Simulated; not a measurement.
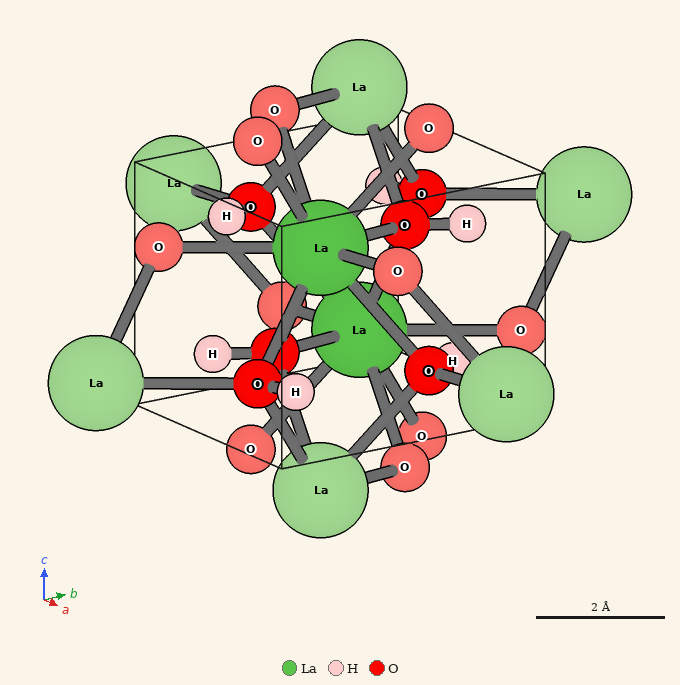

Figure 1. The starting structure (ball-and-stick view of the cell of the calculation, seen slightly off an axis; neighbours outside the cell are drawn fainter). An atom can appear more than once, as a periodic image.

# Geometry relaxation of LaH₃O₃ (part 1 of 3)

- system: LaH₃O₃ (14 atoms in the cell)
- method: DFT PBEsol, scalar-relativistic, plane waves, PAW, no spin polarisation

The structure was built on a prototype by a generator; it need not be a known phase.

Input file
```yaml
crystal:
  lattice:
    - [6.529, 0.0, 0.0]
    - [-3.2645, 5.65427986, 0.0]
    - [0.0, 0.0, 3.859]
  atoms:
    - { symbol: La, position: [0.33333333, 0.66666667, 0.25] }
    - { symbol: La, position: [0.66666667, 0.33333333, 0.75] }
    - { symbol: H, position: [0.2754, 0.1426, 0.25] }
    - { symbol: H, position: [0.1328, 0.2754, 0.75] }
    - { symbol: H, position: [0.8574, 0.1328, 0.25] }
    - { symbol: H, position: [0.7246, 0.8574, 0.75] }
    - { symbol: H, position: [0.8672, 0.7246, 0.25] }
    - { symbol: H, position: [0.1426, 0.8672, 0.75] }
    - { symbol: O, position: [0.3946, 0.3117, 0.25] }
    - { symbol: O, position: [0.0829, 0.3946, 0.75] }
    - { symbol: O, position: [0.6883, 0.0829, 0.25] }
    - { symbol: O, position: [0.6054, 0.6883, 0.75] }
    - { symbol: O, position: [0.9171, 0.6054, 0.25] }
    - { symbol: O, position: [0.3117, 0.9171, 0.75] }
basis:
  ecutwfc: 420
kpoints:
  mp_grid: { grid: [6, 6, 6] }
hamiltonian:
  xc: pbesol
scf:
  occupations: { method: gaussian, width: 0.02 }
output:
  forces: true
  stress: true
  eigenvalues: true
relax:
  adjacent_minimum: "off"
  f_tol: 0.005
  max_steps: 80
  cell: { stress_tol: 0.05 }
```

Run on 4 threads of AMD EPYC (Zen 3), 64 GiB of memory available, shared host.

Command:
```bash
dft run input.yaml --threads 4 --pin off --max-ram 10240MiB --backend cpu --events-out ev --progress --plain --runs-dir out
```

Output
```
Engine: dft, x86_64-unknown-linux-gnu
Pseudopotentials: kind: paw
Pseudopotential: La, paw, valence charge 11, recommended cutoff 420 eV (normal), La.paw
Pseudopotential: H, paw, valence charge 1, recommended cutoff 420 eV (normal), H.paw
Pseudopotential: O, paw, valence charge 6, recommended cutoff 420 eV (normal), O.paw
Functional definition: PBEsol
  exchange = pbesol_x
  correlation = pbesol_c
Crystal: 14 atoms, lattice volume = 142.462 Å³
Basis set: ecut = 420 eV, 2749 PW (Γ), exchange–correlation on 90×90×54 points (8 copies of the dense FFT grid, shifted against one another)
Bands: 46, of which v1, the nominal top of the filled ones, is band 32 counted from 1 (31 counted from 0)
Symmetry: 12 space group operations
Space group: P63/m (ITA 176), of the structure as read, at distance tolerance 5.2e-5 Å
k-points: 32 of 216
Non-local potential: La, projectors of the file, l = 0: 3, l = 1: 2, l = 2: 2, l = 3: 3
Non-local potential: H, projectors of the file, l = 0: 2, l = 1: 1
Non-local potential: O, projectors of the file, l = 0: 2, l = 1: 2, l = 2: 1
PAW form: soft (Blöchl's): semilocal exchange-correlation on the pseudo side does not see the compensation charge
PAW frozen core: La, regenerated for the run's functional, and the local potential with it (the file was generated under x = pbe(κ = 0.804, μ = 0.2195149727645171), c = pbe(β = 0.06672455060314922))
PAW frozen core: O, regenerated for the run's functional, and the local potential with it (the file was generated under x = pbe(κ = 0.804, μ = 0.2195149727645171), c = pbe(β = 0.06672455060314922))
PAW one-centre angular grid: La, 590 points (default); XC on 64 Gauss nodes
PAW one-centre angular grid: H, 110 points (default); XC on 64 Gauss nodes
PAW one-centre angular grid: O, 110 points (default); XC on 64 Gauss nodes
Initial density: superposition of atomic densities (neutral atoms: chi_scale 0, normalization atom), corrected by the library's trained network
Initial wavefunctions: pseudopotential atomic-orbital guess
Functional: x = pbesol(κ = 0.804, μ = 0.12345679012345678), c = pbesol(β = 0.046)
SCF iter   1: F=—  HF=-15793.956751 eV  |F-HF|=—  |Δ(HF+E_count)|=         —  Δρ=1.29e-2  dr2=1.96e-1  ethr=1.77e-3  ⟨swp⟩=8.1  Hψ=7179  notcnv=0
preconditioner: auto → Resta (q_TF=auto, 2.388 Å⁻¹)  ε∞=4.6  [insulator: Δε(μ)=3.296 eV  Ē_g=12.733 eV  σ=0.020 eV  W_gap=1.00  n_scr=32 (ndim 8)  ℏωp=24.1 eV  f_vac=0.048  D(μ)=0.00/eV (n_scr^D=0)  ε∞_Penn≈4.6]
SCF iter   2: F=—  HF=-15793.912616 eV  |F-HF|=—  |Δ(HF+E_count)|=   4.41e-2  Δρ=3.90e-3  dr2=1.00e-2  ethr=3.06e-4  ⟨swp⟩=2.4  Hψ=2608  notcnv=0  defer=165
SCF iter   3: F=—  HF=-15793.911722 eV  |F-HF|=—  |Δ(HF+E_count)|=   8.94e-4  Δρ=1.88e-3  dr2=3.02e-3  ethr=1.57e-5  ⟨swp⟩=3.6  Hψ=3015  notcnv=0  defer=165
SCF iter   4: F=—  HF=-15793.912194 eV  |F-HF|=—  |Δ(HF+E_count)|=   4.72e-4  Δρ=4.23e-4  dr2=1.76e-4  ethr=4.71e-6  ⟨swp⟩=3.0  Hψ=2616  notcnv=0  defer=165
SCF iter   5: F=—  HF=-15793.912297 eV  |F-HF|=—  |Δ(HF+E_count)|=   1.04e-4  Δρ=8.35e-5  dr2=1.27e-5  ethr=2.75e-7  ⟨swp⟩=2.7  Hψ=2435  notcnv=0  defer=165
SCF iter   6: F=—  HF=-15793.912320 eV  |F-HF|=—  |Δ(HF+E_count)|=   2.27e-5  Δρ=2.12e-5  dr2=5.99e-7  ethr=1.99e-8  ⟨swp⟩=2.7  Hψ=2624  notcnv=0  defer=165
SCF iter   7: F=-15793.912320 eV  HF=-15793.912320 eV  |F-HF|=4.89e-8  |Δ(HF+E_count)|=   4.94e-7  Δρ=4.71e-6  dr2=6.50e-8  ethr=1.56e-10  ⟨swp⟩=11.3  Hψ=7521  notcnv=0
SCF 1 converged in 7 iterations: F = -15793.912320 eV  dr2 = 6.50e-8
  greatest PAW one-centre occupation: 0.974 electrons in one spin orbital (limit 2), on the La atom at site 1 (counted from 0), in its partial waves of l = 0
relax step   1: F+E_penalty+E_count = -15793.91232041 eV  Δ(F+E_penalty+E_count) = +0.000e0 eV  max|allowed force component| = 3.715e-1 eV/Å  Δτ_max = 0.0000 Å  P = -2.492 GPa  Ω = 142.462 Å³  (7 SCF iters, dr2 threshold 1.00e-7 eV, accepted)
Crystal: 14 atoms, lattice volume = 132.764 Å³
Basis set: ecut = 420 eV, 2617 PW (Γ), exchange–correlation on 90×90×54 points (8 copies of the dense FFT grid, shifted against one another)
Initial density: handed on by an earlier stage of this run
Initial wavefunctions: those handed on with the density
iter 1 solved again at ethr=1.57e-4 eV; its pass at ethr=3.10e-3 eV (dr2=1.01e-1 eV) is discarded
SCF iter   1: F=—  HF=-15793.892114 eV  |F-HF|=—  |Δ(HF+E_count)|=         —  Δρ=1.93e-2  dr2=1.02e-1  ethr=1.57e-4  ⟨swp⟩=2.0  Hψ=8844  notcnv=0
preconditioner: auto → Resta (q_TF=auto, 2.416 Å⁻¹)  ε∞=4.7  [insulator: Δε(μ)=3.977 eV  Ē_g=13.027 eV  σ=0.020 eV  W_gap=1.00  n_scr=32 (ndim 8)  ℏωp=25.0 eV  f_vac=0.028  D(μ)=0.00/eV (n_scr^D=0)  ε∞_Penn≈4.7]
SCF iter   2: F=—  HF=-15793.896239 eV  |F-HF|=—  |Δ(HF+E_count)|=   4.12e-3  Δρ=9.88e-3  dr2=3.09e-2  ethr=1.57e-4  ⟨swp⟩=2.8  Hψ=2045  notcnv=0
SCF iter   3: F=—  HF=-15793.901372 eV  |F-HF|=—  |Δ(HF+E_count)|=   5.13e-3  Δρ=7.54e-4  dr2=8.99e-4  ethr=4.82e-5  ⟨swp⟩=4.3  Hψ=3215  notcnv=0
SCF iter   4: F=—  HF=-15793.901702 eV  |F-HF|=—  |Δ(HF+E_count)|=   3.30e-4  Δρ=4.71e-4  dr2=2.65e-4  ethr=1.41e-6  ⟨swp⟩=2.5  Hψ=2935  notcnv=0  defer=6
SCF iter   5: F=—  HF=-15793.901772 eV  |F-HF|=—  |Δ(HF+E_count)|=   7.00e-5  Δρ=1.97e-4  dr2=5.46e-5  ethr=4.14e-7  ⟨swp⟩=2.0  Hψ=2315  notcnv=0  defer=6
SCF iter   6: F=—  HF=-15793.901778 eV  |F-HF|=—  |Δ(HF+E_count)|=   5.95e-6  Δρ=4.84e-5  dr2=4.03e-6  ethr=8.52e-8  ⟨swp⟩=2.1  Hψ=2440  notcnv=0  defer=6
SCF iter   7: F=-15793.901783 eV  HF=-15793.901782 eV  |F-HF|=5.67e-7  |Δ(HF+E_count)|=   4.30e-6  Δρ=1.31e-5  dr2=4.44e-7  ethr=2.19e-9  ⟨swp⟩=8.5  Hψ=7101  notcnv=0
SCF 2 converged in 7 iterations: F = -15793.901783 eV  dr2 = 4.44e-7
relax step   2: F+E_penalty+E_count = -15793.90178265 eV  Δ(F+E_penalty+E_count) = +1.054e-2 eV  max|allowed force component| = 3.073e-1 eV/Å  Δτ_max = 0.0973 Å  P = +1.958 GPa  Ω = 132.764 Å³  energy of the carried Pulay correction = +4.213e-2 eV  (7 SCF iters, dr2 threshold 1.40e-6 eV, rejected (line search))
Crystal: 14 atoms, lattice volume = 138.879 Å³
iter 1 solved again at ethr=7.77e-5 eV; its pass at ethr=3.10e-3 eV (dr2=4.98e-2 eV) is discarded
SCF iter   1: F=—  HF=-15793.961510 eV  |F-HF|=—  |Δ(HF+E_count)|=         —  Δρ=1.34e-2  dr2=4.97e-2  ethr=7.77e-5  ⟨swp⟩=2.0  Hψ=8339  notcnv=0
preconditioner: auto → Resta (q_TF=auto, 2.398 Å⁻¹)  ε∞=4.5  [insulator: Δε(μ)=3.687 eV  Ē_g=13.028 eV  σ=0.020 eV  W_gap=1.00  n_scr=32 (ndim 8)  ℏωp=24.4 eV  f_vac=0.052  D(μ)=0.00/eV (n_scr^D=0)  ε∞_Penn≈4.5]
SCF iter   2: F=—  HF=-15793.966435 eV  |F-HF|=—  |Δ(HF+E_count)|=   4.92e-3  Δρ=7.01e-3  dr2=1.56e-2  ethr=7.76e-5  ⟨swp⟩=2.2  Hψ=1925  notcnv=0
SCF iter   3: F=—  HF=-15793.970815 eV  |F-HF|=—  |Δ(HF+E_count)|=   4.38e-3  Δρ=6.22e-4  dr2=4.90e-4  ethr=2.44e-5  ⟨swp⟩=2.5  Hψ=2533  notcnv=0
SCF iter   4: F=—  HF=-15793.971232 eV  |F-HF|=—  |Δ(HF+E_count)|=   4.16e-4  Δρ=5.37e-4  dr2=3.69e-4  ethr=7.66e-7  ⟨swp⟩=2.2  Hψ=2928  notcnv=0
SCF iter   5: F=—  HF=-15793.971181 eV  |F-HF|=—  |Δ(HF+E_count)|=   5.11e-5  Δρ=1.13e-4  dr2=2.78e-5  ethr=5.76e-7  ⟨swp⟩=2.0  Hψ=2331  notcnv=0
SCF iter   6: F=—  HF=-15793.971201 eV  |F-HF|=—  |Δ(HF+E_count)|=   2.05e-5  Δρ=7.32e-5  dr2=7.26e-6  ethr=4.35e-8  ⟨swp⟩=2.0  Hψ=2029  notcnv=0
SCF iter   7: F=—  HF=-15793.971208 eV  |F-HF|=—  |Δ(HF+E_count)|=   6.23e-6  Δρ=1.77e-5  dr2=4.01e-7  ethr=1.13e-8  ⟨swp⟩=2.0  Hψ=2432  notcnv=0
SCF iter   8: F=—  HF=-15793.971208 eV  |F-HF|=—  |Δ(HF+E_count)|=   1.94e-7  Δρ=3.22e-6  dr2=1.03e-8  ethr=6.26e-10  ⟨swp⟩=2.1  Hψ=2457  notcnv=0
SCF iter   9: F=—  HF=-15793.971208 eV  |F-HF|=—  |Δ(HF+E_count)|=   1.33e-8  Δρ=9.81e-7  dr2=1.06e-9  ethr=1.61e-11  ⟨swp⟩=2.1  Hψ=2450  notcnv=0
SCF iter  10: F=-15793.971208 eV  HF=-15793.971208 eV  |F-HF|=3.64e-12  |Δ(HF+E_count)|=  1.66e-10  Δρ=9.40e-8  dr2=1.16e-11  ethr=1.00e-12  ⟨swp⟩=6.9  Hψ=6233  notcnv=0
SCF 3 converged in 10 iterations: F = -15793.971208 eV  dr2 = 1.16e-11
relax step   3: F+E_penalty+E_count = -15793.97120777 eV  Δ(F+E_penalty+E_count) = -5.889e-2 eV  max|allowed force component| = 1.641e-1 eV/Å  Δτ_max = 0.0432 Å  P = -0.396 GPa  Ω = 138.879 Å³  energy of the carried Pulay correction = +1.523e-2 eV  (10 SCF iters, accepted)
Crystal: 14 atoms, lattice volume = 138.640 Å³
iter 1 solved again at ethr=2.50e-7 eV; its pass at ethr=3.10e-3 eV (dr2=1.60e-4 eV) is discarded
SCF iter   1: F=—  HF=-15793.973091 eV  |F-HF|=—  |Δ(HF+E_count)|=         —  Δρ=6.63e-4  dr2=1.51e-4  ethr=2.50e-7  ⟨swp⟩=2.8  Hψ=7111  notcnv=0
preconditioner: auto → Resta (q_TF=auto, 2.399 Å⁻¹)  ε∞=4.5  [insulator: Δε(μ)=3.680 eV  Ē_g=12.985 eV  σ=0.020 eV  W_gap=1.00  n_scr=32 (ndim 8)  ℏωp=24.4 eV  f_vac=0.042  D(μ)=0.00/eV (n_scr^D=0)  ε∞_Penn≈4.5]
SCF iter   2: F=—  HF=-15793.973081 eV  |F-HF|=—  |Δ(HF+E_count)|=   9.98e-6  Δρ=3.21e-4  dr2=3.15e-5  ethr=2.36e-7  ⟨swp⟩=2.1  Hψ=1889  notcnv=0
SCF iter   3: F=—  HF=-15793.973087 eV  |F-HF|=—  |Δ(HF+E_count)|=   5.36e-6  Δρ=1.04e-4  dr2=6.66e-6  ethr=4.92e-8  ⟨swp⟩=2.7  Hψ=2032  notcnv=0
SCF iter   4: F=-15793.973087 eV  HF=-15793.973087 eV  |F-HF|=1.77e-7  |Δ(HF+E_count)|=   6.08e-7  Δρ=1.63e-5  dr2=6.49e-7  ethr=2.19e-9  ⟨swp⟩=4.3  Hψ=6901  notcnv=0
SCF 4 converged in 4 iterations: F = -15793.973087 eV  dr2 = 6.49e-7
relax step   4: F+E_penalty+E_count = -15793.97308733 eV  Δ(F+E_penalty+E_count) = -1.880e-3 eV  max|allowed force component| = 1.161e-1 eV/Å  Δτ_max = 0.0028 Å  P = -0.229 GPa  Ω = 138.640 Å³  energy of the carried Pulay correction = +1.626e-2 eV  (4 SCF iters, dr2 threshold 1.40e-6 eV, accepted)
Crystal: 14 atoms, lattice volume = 138.673 Å³
iter 1 solved again at ethr=1.17e-6 eV; its pass at ethr=3.10e-3 eV (dr2=7.48e-4 eV) is discarded
SCF iter   1: F=—  HF=-15793.973948 eV  |F-HF|=—  |Δ(HF+E_count)|=         —  Δρ=9.12e-4  dr2=6.04e-4  ethr=1.17e-6  ⟨swp⟩=2.0  Hψ=5848  notcnv=0
preconditioner: auto → Resta (q_TF=auto, 2.398 Å⁻¹)  ε∞=4.5  [insulator: Δε(μ)=3.687 eV  Ē_g=12.997 eV  σ=0.020 eV  W_gap=1.00  n_scr=32 (ndim 8)  ℏωp=24.4 eV  f_vac=0.043  D(μ)=0.00/eV (n_scr^D=0)  ε∞_Penn≈4.5]
SCF iter   2: F=—  HF=-15793.973828 eV  |F-HF|=—  |Δ(HF+E_count)|=   1.20e-4  Δρ=4.05e-4  dr2=7.18e-5  ethr=9.43e-7  ⟨swp⟩=2.0  Hψ=2383  notcnv=0
SCF iter   3: F=—  HF=-15793.973819 eV  |F-HF|=—  |Δ(HF+E_count)|=   9.33e-6  Δρ=1.79e-4  dr2=1.78e-5  ethr=1.12e-7  ⟨swp⟩=2.8  Hψ=2510  notcnv=0
SCF iter   4: F=-15793.973817 eV  HF=-15793.973817 eV  |F-HF|=1.43e-7  |Δ(HF+E_count)|=   1.60e-6  Δρ=1.79e-5  dr2=6.91e-7  ethr=1.32e-9  ⟨swp⟩=5.7  Hψ=7462  notcnv=0
SCF 5 converged in 4 iterations: F = -15793.973817 eV  dr2 = 6.91e-7
relax step   5: F+E_penalty+E_count = -15793.97381721 eV  Δ(F+E_penalty+E_count) = -7.299e-4 eV  max|allowed force component| = 7.734e-3 eV/Å  Δτ_max = 0.0046 Å  P = +0.088 GPa  Ω = 138.673 Å³  energy of the carried Pulay correction = +1.611e-2 eV  (4 SCF iters, dr2 threshold 8.43e-7 eV, accepted)
Crystal: 14 atoms, lattice volume = 138.690 Å³
iter 1 solved again at ethr=1.49e-7 eV; its pass at ethr=3.10e-3 eV (dr2=9.50e-5 eV) is discarded
```

Timing: the PBEsol cell relaxation behind this (14 atoms in its input) needed 32 s of wall time on 4 threads of AMD EPYC 7R43 (Zen 3). The machine was shared with other jobs. The program was a development build.
